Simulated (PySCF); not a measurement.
**C5Cl3O5SnTc: density, localisation and related maps**

The calculation's input:

```
{"job": {"kind": "uv", "xc": "B3LYP", "basis": "def2-SVPD", "ip": true, "nstates": 10}, "charge": 0, "multiplicity": 1}
Tc    -0.052883     0.074019    -0.654338
Sn     0.198353    -0.199333     2.015922
Cl    -1.342205    -1.784813     2.842534
Cl     2.310785    -0.936910     2.755880
Cl    -0.194517     1.745934     3.283923
C     -0.262436     0.234063    -2.589843
O     -0.385205     0.324214    -3.719199
C      1.938682     0.085833    -0.742040
O      3.073651     0.091271    -0.777134
C     -2.018488     0.035984    -0.319289
O     -3.135328     0.013578    -0.114820
C     -0.046427     2.046613    -0.364809
O     -0.041867     3.167916    -0.185997
C     -0.040363    -1.919391    -0.691397
O     -0.034532    -3.055108    -0.695372
```

Launched as:

```sh
OMP_NUM_THREADS=2 python probes_run.py task.json out
```

Geometry: PBE0-D3(BJ)/def2-SVP; core potentials replace the inner electrons of Tc and Sn.

Theory: PySCF 2.14.0, B3LYP/def2-SVPD, SCF density, gas phase, scalar-relativistic core potentials on the heavy atoms.

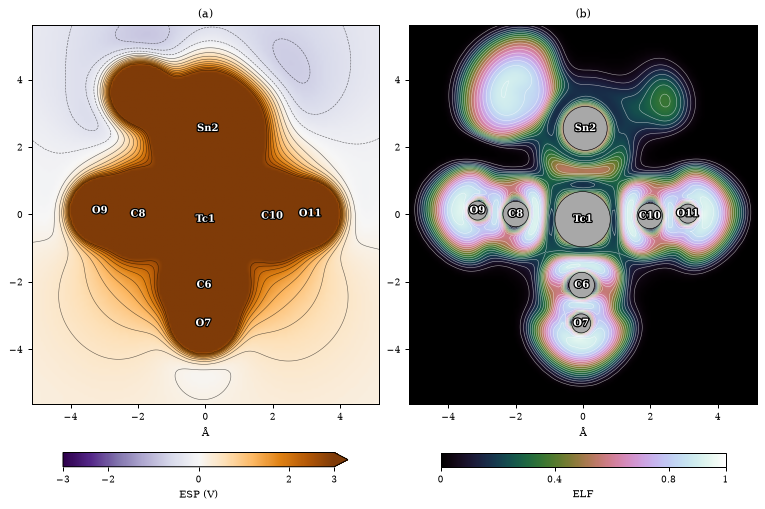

Figure 1. (a) molecular electrostatic potential; (b) ELF on the plane of atoms C6, Tc1 and C10. Grey discs cover the atomic cores in the ELF map.

### What does the map show?

- Atoms in the plane: Tc, Sn, C and O.
- C–O (1.14 Å): the ELF peaks at about 0.85 between the atoms (a short, multiple covalent bond).
- C–Tc (1.95 Å): the ELF peaks at about 0.90 in the valence shell of C, 0.5 Å from its nucleus, and is about 0.25 at the midpoint.
- Tc–Sn (2.70 Å): the ELF reaches about 0.55 near the midpoint.
- C–Tc (1.99 Å): the ELF peaks at about 0.90 in the valence shell of C, 0.5 Å from its nucleus, and is about 0.20 at the midpoint.
- The ELF also peaks beside O7, O11, O9 and Cl4, away from the bonds: lone-pair regions.
- In this plane, outside the dense part of the molecule, the potential is most negative (−0.8 V) near Cl4, which lies off the plane.

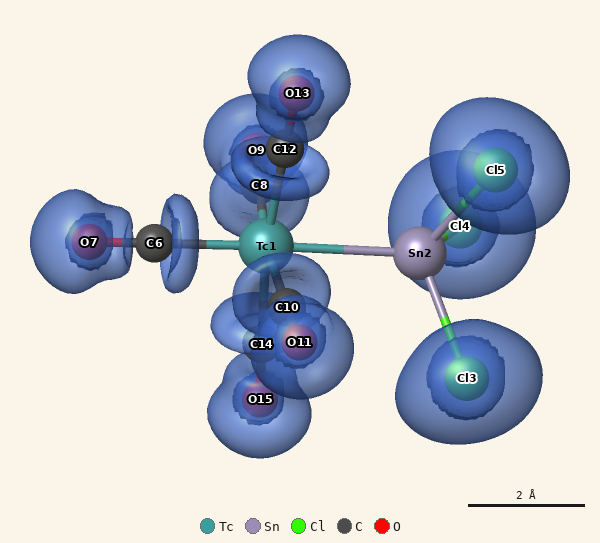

Figure 2. Isosurface of the electron localisation function at 0.75 (blue), seen at a tilt. Only the valence region is drawn (cores and ρ < 0.01 e/Å³ removed).

### Identify the bonds, lone pairs and shells in this picture.

The ELF exceeds this value in five lobes of the valence shell of C pointing towards Tc (polar bonds), five regions on O in which the atom's valence shell and bonds are merged and three regions wrapped around Cl (the valence shell of each).

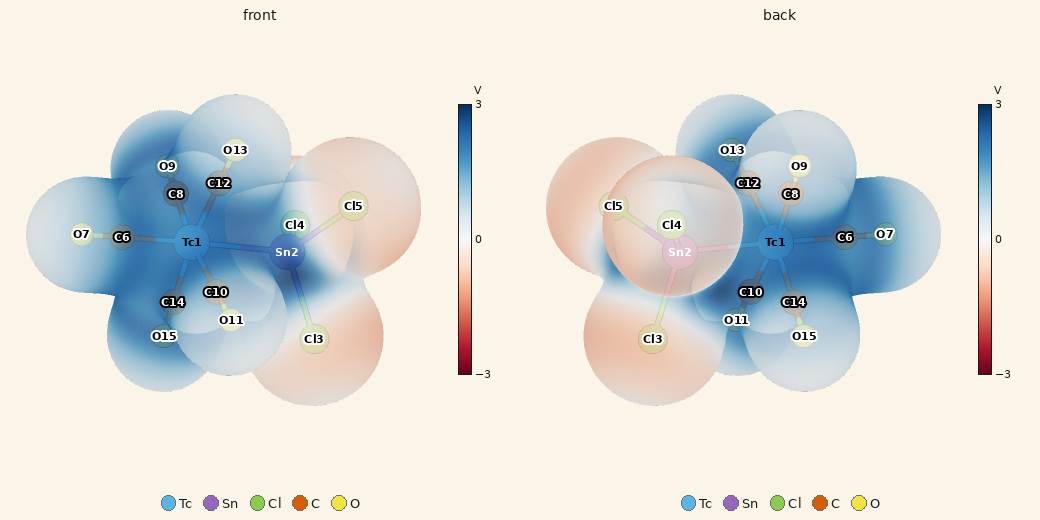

Figure 3. The molecular electrostatic potential painted on the density surface at 0.004 e/bohr³, seen from the front and from behind; red is negative and blue positive.

### Where is the surface potential most negative and most positive?

The most negative region (about −0.8 V) lies over Cl3, Cl4 and Cl5, the most positive (about +2.7 V) over Sn2.

### How polar is the molecule by this calculation?

Its dipole moment is 6.40 D.

Cost: the TDDFT B3LYP/def2-SVPD run behind this (15 atoms in its input) took 8.9 min (wall time) on 2 threads of AMD EPYC 9R45, with a peak memory of 3.3 GiB. The host was shared with other jobs, which can slow a run.
